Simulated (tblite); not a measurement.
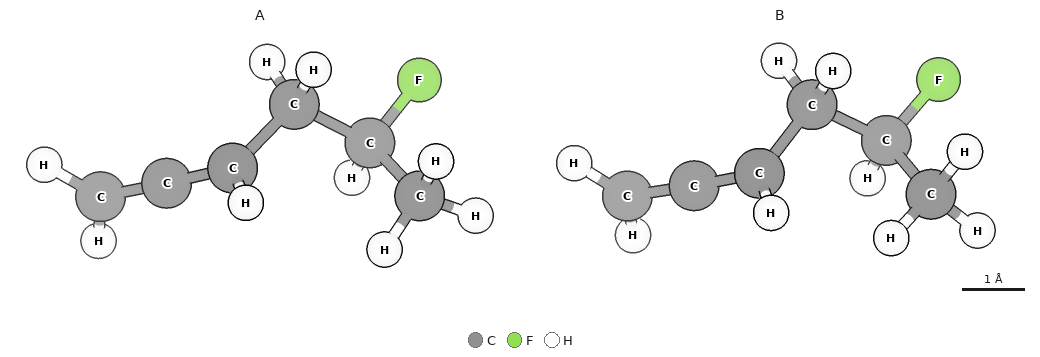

Two geometries of C$_{6}$H$_{9}$F, drawn at one scale. One is the start of a relaxation, the other its converged end. Style: ball-and-stick. Shown at a tilt.

Computed with tblite, GFN2-xTB geometry optimisation, gas phase. 

Which one is relaxed?

Answer. Structure A is the relaxed one. The atom that moves furthest after the best rigid fit is an H atom (0.40 Å). By element the largest moves are H 0.40 Å, C 0.14 Å, F 0.02 Å. Some distances before and after: C–H 1.127 → 1.088 Å, C–C 1.324 → 1.294 Å, C–C 1.477 → 1.503 Å, C–C 1.507 → 1.532 Å. Among the angles between lasting bonds that change: H–C–H 128.5° → 116.4°, C–C–H 125.4° → 116.6°, C–C–C 116.7° → 123.6°. After 93 geometry steps the energy has fallen by 0.422 eV.

Time and hardware: the GFN2-xTB geometry optimisation behind this (16 atoms in its input) needed 0.31 s on one thread of Intel Xeon 6975P-C, with a peak memory of 0.18 GiB. The host was shared with other jobs.
